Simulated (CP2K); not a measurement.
# NEXAFS of silicon tetrafluoride from linear-response TDDFT

Where do the core excitations of silicon tetrafluoride lie (Si L₂,₃ and F K edges), and which settings decide that?

Method: linear-response TDDFT with core-valence separation, all-electron GAPW, in CP2K 2026.2.

## Step 1: The structure

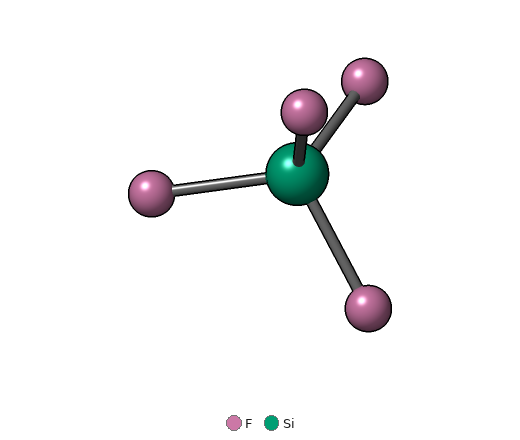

The starting structure, seen tilted (fluorine pink, silicon teal).

Bond lengths: F1–Si2 1.602 Å, Si2–F3 1.602 Å, Si2–F4 1.602 Å, Si2–F5 1.602 Å. Angles: F1–Si2–F3 109.5°, F1–Si2–F4 109.5°, F1–Si2–F5 109.5°, F3–Si2–F4 109.5°, F3–Si2–F5 109.5°, F4–Si2–F5 109.5°.

## Step 2: Relaxing the start structure

The start structure is a rough guess, built from the bonding pattern.

File run.inp:

```
&GLOBAL
  PROJECT mol
  RUN_TYPE GEO_OPT
  PRINT_LEVEL LOW
  PREFERRED_DIAG_LIBRARY SCALAPACK
&END GLOBAL
&MOTION
  &GEO_OPT
    OPTIMIZER BFGS
    MAX_ITER 60
    MAX_FORCE 6.0E-4
    MAX_DR 6.0E-3
    RMS_DR 3.0E-3
  &END GEO_OPT
&END MOTION
&FORCE_EVAL
  &DFT
    BASIS_SET_FILE_NAME BASIS_MOLOPT_UZH
    POTENTIAL_FILE_NAME POTENTIAL_UZH
    CHARGE 0
    &MGRID
      CUTOFF 320
      REL_CUTOFF 40
    &END MGRID
    &SCF
      EPS_SCF 1.0E-6
      MAX_SCF 60
    &END SCF
    &XC
      &XC_FUNCTIONAL PBE
      &END XC_FUNCTIONAL
    &END XC
  &END DFT
  &SUBSYS
    &CELL
      ABC 10 10 10
      PERIODIC XYZ
    &END CELL
    &TOPOLOGY
      &CENTER_COORDINATES
      &END CENTER_COORDINATES
    &END TOPOLOGY
    &COORD
      F     1.570200   -0.165400    0.269500
      Si   -0.000000   -0.000000    0.000000
      F    -0.317200    1.520400   -0.391400
      F    -0.813000   -0.391400    1.323400
      F    -0.439900   -0.963500   -1.201400
    &END COORD
    &KIND F
      BASIS_SET TZV2P-MOLOPT-PBE-GTH-q7
      POTENTIAL GTH-PBE-q7
    &END KIND
    &KIND Si
      BASIS_SET TZV2P-MOLOPT-PBE-GTH-q4
      POTENTIAL GTH-PBE-q4
    &END KIND
  &END SUBSYS
&END FORCE_EVAL
```

On the command line:

```console
$ OMP_NUM_THREADS=2 cp2k.psmp -i run.inp -o run.out
```

Numbers of over 12 decimals in the logs are rounded to 6 here.

Log:

```text
 [... set-up and first SCF ...]
    12 DIIS/Diag.  0.40E-05    0.4     0.00000094      -101.1658213141 -2.25E-12
  *** SCF run converged in    12 steps ***
  Electronic density on regular grids:        -32.0000011963       -0.0000011963
  Core density on regular grids:               31.9999999989       -0.0000000011
  Total charge density on r-space grids:       -0.0000011974
  Total charge density g-space grids:          -0.0000011974
  Overlap energy of the core charge distribution:               2.34282e-08
[...]
Total charge density on r-space grids:        0.0000036657
  Total charge density g-space grids:           0.0000036657
  Overlap energy of the core charge distribution:               5.07246e-08
  Self energy of the core charge distribution:               -267.671514
  Core Hamiltonian energy:                                     75.063499
  Hartree energy:                                             111.480824
  Exchange-correlation energy:                                -20.042136
  Total energy:                                              -101.169327
 ENERGY| Total FORCE_EVAL ( QS ) energy [hartree]           -101.169327
```

The job ended after 83 s (2 threads of Arm Neoverse V1, shared host; peak memory 0.58 GiB).

The optimisation converged. Bond lengths (Å): F1–Si2 1.571, Si2–F3 1.569, Si2–F4 1.571, Si2–F5 1.572.

## Step 3: Si L₂,₃ edge, PBEh(45%), aug-pc-1

One atom of each bonding pattern is excited: Si2 (bonded to 4 F).

File run.inp:

```
&GLOBAL
  PROJECT mol
  RUN_TYPE ENERGY
  PRINT_LEVEL LOW
  PREFERRED_DIAG_LIBRARY SCALAPACK
&END GLOBAL
&FORCE_EVAL
  &DFT
    BASIS_SET_FILE_NAME EMSL_BASIS_SETS
    POTENTIAL_FILE_NAME POTENTIAL
    AUTO_BASIS RI_XAS MEDIUM
    CHARGE 0
    &MGRID
      CUTOFF 300
      REL_CUTOFF 50
      NGRIDS 5
    &END MGRID
    &QS
      METHOD GAPW
    &END QS
    &POISSON
      PERIODIC NONE
      PSOLVER WAVELET
    &END POISSON
    &SCF
      SCF_GUESS ATOMIC
      EPS_SCF 1.0E-07
      MAX_SCF 60
    &END SCF
    &RELATIVISTIC
      METHOD ZORA
      ZORA_TYPE MP
      TRANSFORMATION ATOM
    &END RELATIVISTIC
    &XC
      &XC_FUNCTIONAL
        &HYB_GGA_XC_PBEH
          _BETA 0.45
        &END HYB_GGA_XC_PBEH
      &END XC_FUNCTIONAL
      &HF
        FRACTION 0.45
        &MEMORY
          MAX_MEMORY 3000
        &END MEMORY
      &END HF
    &END XC
    &XAS_TDP
      &DONOR_STATES
        DEFINE_EXCITED BY_INDEX
        ATOM_LIST 2
        STATE_TYPES 2p
        N_SEARCH 9
        LOCALIZE
      &END DONOR_STATES
      TAMM_DANCOFF T
      N_EXCITED 16
      EXCITATIONS RCS_SINGLET
      EXCITATIONS RCS_TRIPLET
      SOC
      GRID Si 150 200
      &KERNEL
        RI_REGION 3
        &XC_FUNCTIONAL
          &HYB_GGA_XC_PBEH
            _BETA 0.45
          &END HYB_GGA_XC_PBEH
        &END XC_FUNCTIONAL
        &EXACT_EXCHANGE
          FRACTION 0.45
        &END EXACT_EXCHANGE
      &END KERNEL
    &END XAS_TDP
    &LOCALIZE
    &END LOCALIZE
  &END DFT
  &SUBSYS
    &CELL
      ABC 11 11 11
      PERIODIC NONE
    &END CELL
    &TOPOLOGY
      &CENTER_COORDINATES
      &END CENTER_COORDINATES
    &END TOPOLOGY
    &COORD
      F     1.543668   -0.169501    0.231007
      Si   -0.000713   -0.003869   -0.001915
      F    -0.309720    1.499591   -0.327640
      F    -0.793579   -0.398860    1.294954
      F    -0.439655   -0.927362   -1.196406
    &END COORD
    &KIND F
      BASIS_SET aug-pc-1
      POTENTIAL ALL
    &END KIND
    &KIND Si
      BASIS_SET aug-pc-1
      POTENTIAL ALL
    &END KIND
  &END SUBSYS
&END FORCE_EVAL
```

Log:

```text
[banner, memory and clock lines left out]
 [... set-up lines ...]
 [... banner ...]
 TOTAL NUMBERS AND MAXIMUM NUMBERS
  Total number of            - Atomic kinds:                                   2
                             - Atoms:                                          5
                             - Shell sets:                                    40
                             - Shells:                                        47
                             - Primitive Cartesian functions:                 83
                             - Cartesian basis functions:                    129
                             - Spherical basis functions:                    119
  Maximum angular momentum of the orbital basis functions:                     2
 SCF PARAMETERS         Density guess:                                    ATOMIC
                        max_scf:                                              60
                        max_scf_history:                                       0
                        max_diis:                                              4
                        eps_scf:                                        1.00E-07
                        eps_scf_history:                                0.00E+00
                        eps_diis:                                       1.00E-01
                        eps_eigval:                                     1.00E-05
                        level_shift [a.u.]:                             0.000000
                        Mixing method:                           DIRECT_P_MIXING
                        No outer SCF
 Extrapolation method: initial_guess
 Number of electrons:                                                         50
 Number of occupied orbitals:                                                 25
 Number of molecular orbitals:                                                25
 Number of orbital functions:                                                119
 Number of independent orbital functions:                                    119
 SCF WAVEFUNCTION OPTIMIZATION
  Step     Update method      Time    Convergence         Total energy    Change
     1 P_Mix/Diag. 0.40E+00    5.0     0.79349029      -690.3693777046 -6.90E+02
     2 P_Mix/Diag. 0.40E+00    1.2     0.50955011      -690.1281050581  2.41E-01
     3 P_Mix/Diag. 0.40E+00    1.2     0.32620219      -690.0176083483  1.10E-01
     4 P_Mix/Diag. 0.40E+00    1.2     0.20838621      -689.9666676879  5.09E-02
     5 P_Mix/Diag. 0.40E+00    1.3     0.13285396      -689.9419228870  2.47E-02
     6 P_Mix/Diag. 0.40E+00    1.3     0.08460725      -689.9292571717  1.27E-02
     7 DIIS/Diag.  0.21E-02    1.3     0.05945371      -689.9224761317  6.78E-03
     8 DIIS/Diag.  0.96E-04    1.2     0.00016544      -689.9135459237  8.93E-03
     9 DIIS/Diag.  0.31E-04    1.2     0.00029251      -689.9135459578 -3.41E-08
    10 DIIS/Diag.  0.27E-04    1.3     0.00015673      -689.9135459586 -8.13E-10
    11 DIIS/Diag.  0.47E-05    1.2     0.00002350      -689.9135459613 -2.71E-09
    12 DIIS/Diag.  0.11E-05    1.2     0.00000032      -689.9135459614 -6.63E-11
    13 DIIS/Diag.  0.33E-06    1.2     0.00000009      -689.9135459614 -6.82E-13
  *** SCF run converged in    13 steps ***
  Electronic density on regular grids:        -30.6772411528       19.3227588472
  Core density on regular grids:               50.0000000000        0.0000000000
  Hard and soft densities (Lebedev):         -101.7116170699      -82.3888637020
  Total Rho_soft + Rho1_hard - Rho1_soft      -49.9999945207
  Total charge density (r-space):               0.0000054793
  Total Rho_soft + Rho0_soft (g-space):         0.0000050697
  Overlap energy of the core charge distribution:               2.59295e-07
  Self energy of the core charge distribution:               -543.913966
  Core Hamiltonian energy:                                   -181.303493
  Hartree energy:                                              67.245429
  Exchange-correlation energy:                                -10.220990
  Hartree-Fock Exchange energy:                               -27.358158
  GAPW| Exc from hard and soft atomic rho1:                   -24.946611
  GAPW| local Eh = 1 center integrals:                         30.584243
  Total energy:                                              -689.913546
  !===========================================================================!
  !                              XAS TDP                                      !
  !    Starting TDDFPT driven X-rays absorption spectroscopy calculations     !
  !===========================================================================!
  # Create and initialize the XAS_TDP environment
 LOCALIZE| The spread relative to a set of orbitals is computed
 LOCALIZE| Orbitals to be localized: Those with index between          1 and        9
 LOCALIZE| Spread defined by the Berry phase operator
 LOCALIZE| Optimal unitary transformation generated by Jacobi algorithm
  XAS_TDP| Reference calculation: Restricted Closed-Shell Kohn-Sham
  XAS_TDP| Tamm-Dancoff Approximation (TDA): On
  XAS_TDP| Transition Dipole Representation: VELOCITY
  XAS_TDP| EPS_PGF_XAS: 1.0E-05 (= EPS_PGF_ORB)
  XAS_TDP| EPS_FILTER: 1.0E-10
  XAS_TDP| Radial Grid(s) Info: Kind,  na,  nr
                                  Si, 150, 200
  XAS_TDP| RI Region's Radius:  3.00 Ang
  XAS_TDP| XC Kernel Functional(s) used for the kernel:
 [... set-up lines ...]
  XAS_TDP| Exact Exchange Kernel: Yes
  EXACT_EXCHANGE| Scale: 0.450
  EXACT_EXCHANGE| Potential : Coulomb
  EXACT_EXCHANGE| EPS_SCREENING: 1.0E-08
  XAS_TDP| Overlap matrix occupation:  1.00
  # Localizing core orbitals for better identification
    Spread Functional     sum_in -w_i ln(|z_in|^2)    sum_in w_i(1-|z_in|^2)
                          sum_in w_i(1-|z_in|^2)/n
    Initial Spread (Berry) :                 1.7088161823        1.6999679705
                                             0.1888853301
    Localization by iterative Jacobi rotation
    Localization  for spin   1 converged in    483 iterations
    Spread Functional     sum_in -w_i ln(|z_in|^2)    sum_in w_i(1-|z_in|^2)
                          sum_in w_i(1-|z_in|^2)/n
    Total Spread (Berry) :                   1.3560932991        1.3507149399
                                             0.1500794378
  # Diagonalize localized MOs wrt the KS matrix in the subspace of each excited
    atom for better donor state identification.
  # Assign the relevant subset of the    9  lowest energy MOs to excited atoms
                    Associated    Associated        Distance to   MO spread (Ang^2)
  Spin  MO index    atom index     atom kind    MO center (Ang)   -w_i ln(|z_ij|^2)
     1         1             2            Si          1.706E-07           4.680E-03
     1         6             2            Si          6.554E-05           1.074E-01
     1         7             2            Si          1.605E-04           1.016E-01
     1         8             2            Si          1.465E-04           1.017E-01
     1         9             2            Si          1.361E-04           1.016E-01
  # Integrating the xc kernel on the atomic grids ...
      Excited atom, natoms in RI_REGION:
                 2                    5
  # Computing the RI 3-center Coulomb integrals ...
  # Computing the RI 3-center Exchange integrals for batch    1(/   1) of 1 atoms of kind: Si
  # Start of calculations for donor state of type 2p for atom   2 of kind Si
    The following localized MO(s) have been associated with the donor state(s)
    based on the overlap with the components of a minimal STO basis:
                                             Spin   MO index     overlap(sum)
                                                1          7          1.66973
                                                1          8          1.65688
                                                1          9          1.38171
    The next best overlap for spin 1 is 0.00032 for MO with index    6
    Mulliken population analysis retricted to the associated MO(s) yields:
                                                  Spin  MO index     charge
                                                     1         7      0.998
                                                     1         8      0.998
                                                     1         9      0.998
    Calculations done:
    First singlet XAS excitation energy (eV):                104.966732
    First triplet XAS excitation energy (eV):                104.599541
    First SOC XAS excitation energy (eV):                    104.403479
  !===========================================================================!
  !     End of TDDFPT driven X-rays absorption spectroscopy calculations      !
  !===========================================================================!
 ENERGY| Total FORCE_EVAL ( QS ) energy [hartree]           -689.913546
```

Wall time 28 s (2 threads); peak memory 1.2 GiB.

119 basis functions. The leading line of an atom is its first one with 35 % of the strongest within 2.5 eV of its lowest line over the strength cut. The first lines with a strength over 0.0003, states within 0.01 eV together:

| atom | energy (eV) | states | strength, one atom |
| --- | --- | --- | --- |
| Si2 (bonded to 4 F) | 104.59 | 3 | 0.0179 |
|  | 105.17 | 3 | 0.0317 |
|  | 106.84 | 2 | 0.0005 |
|  | 106.88 | 2 | 0.0024 |
|  | 106.89 | 1 | 0.0009 |
|  | 106.92 | 1 | 0.0008 |
|  | 107.00 | 1 | 0.0003 |

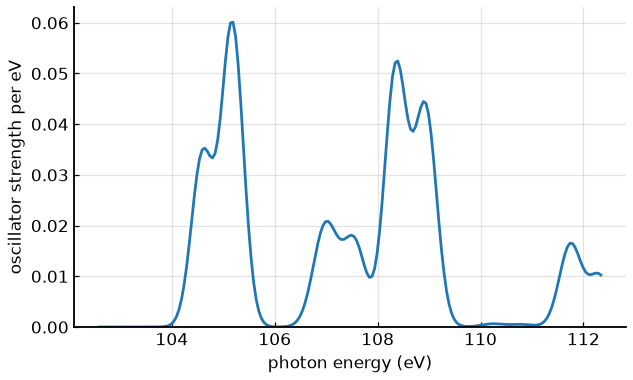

The Si L₂,₃ spectrum of all atoms, Gaussian full width 0.5 eV.

## Step 4: GW2X correction, Si L₂,₃ edge

Changed: GW2X switched on. The orbitals of the earlier run with this functional and basis are copied in, so most of the SCF is skipped.

run.inp: that of step 3 with these lines changed.

```diff
@@ -25,3 +25,3 @@
     &SCF
-      SCF_GUESS ATOMIC
+      SCF_GUESS RESTART
       EPS_SCF 1.0E-07
@@ -72,2 +72,4 @@
       &END KERNEL
+      &GW2X
+      &END GW2X
     &END XAS_TDP
```

Log:

```text
 [... SCF ...]
 Total energy:                                              -689.913546
 [...]
  # Start of calculations for donor state of type 2p for atom   2 of kind Si
    The following localized MO(s) have been associated with the donor state(s)
    based on the overlap with the components of a minimal STO basis:
                                             Spin   MO index     overlap(sum)
                                                1          7          1.66973
                                                1          8          1.65688
                                                1          9          1.38171
    The next best overlap for spin 1 is 0.00032 for MO with index    6
    Mulliken population analysis retricted to the associated MO(s) yields:
                                                  Spin  MO index     charge
                                                     1         7      0.998
                                                     1         8      0.998
                                                     1         9      0.998
    - GW2X correction for donor MO with spin  1 and MO index    7:
                             iteration                convergence (eV)
                                     1                        5.582246
                                     2                        0.296109
                                     3                        0.008998
      Final GW2X shift for this donor MO (eV):   4.684404
    - GW2X correction for donor MO with spin  1 and MO index    8:
                             iteration                convergence (eV)
                                     1                        5.597180
[...]
Final GW2X shift for this donor MO (eV):   4.686005
    - GW2X correction for donor MO with spin  1 and MO index    9:
                             iteration                convergence (eV)
[...]
3                        0.032897
                                     4                        0.001277
      Final GW2X shift for this donor MO (eV):   4.688372
    Calculations done:
    First singlet XAS excitation energy (eV):                109.651158
    First triplet XAS excitation energy (eV):                109.283981
    First SOC XAS excitation energy (eV):                    109.088633
    Ionization potentials for XPS (GW2X + SOC):              113.825856
                                                             113.233735
                                                             113.234326
  !===========================================================================!
  !     End of TDDFPT driven X-rays absorption spectroscopy calculations      !
  !===========================================================================!
 ENERGY| Total FORCE_EVAL ( QS ) energy [hartree]           -688.183693
```

Elapsed: 14 s, on 2 threads; peak memory 1.2 GiB; 23 s of CPU time.

The closing ENERGY line (-688.184 Ha) differs from the SCF total energy (-689.914 Ha); it is printed after the GW2X step and isn't used here.

The lowest line over the strength cut lies at 109.28 eV, against 104.59 eV (PBEh(45%), aug-pc-1).

Core ionisation energies at this level: Si2 113.23/113.23/113.83 eV; the 2p½ level lies 0.59 eV above the 2p3/2 pair.

(Continued in part 2 of 2.)

[Banner, clock and machine lines of the logs are left out without a mark of their own.]

[Logs are printed without paths, hosts, clocks, repeated set-up lines and the standing remarks that a program may print on its own settings, such as how far it seeks lower states.]

[Hosts, paths, dates, database ids (printed as entryN), source tags and the programs' standing remarks are cut or masked in the printed files.]
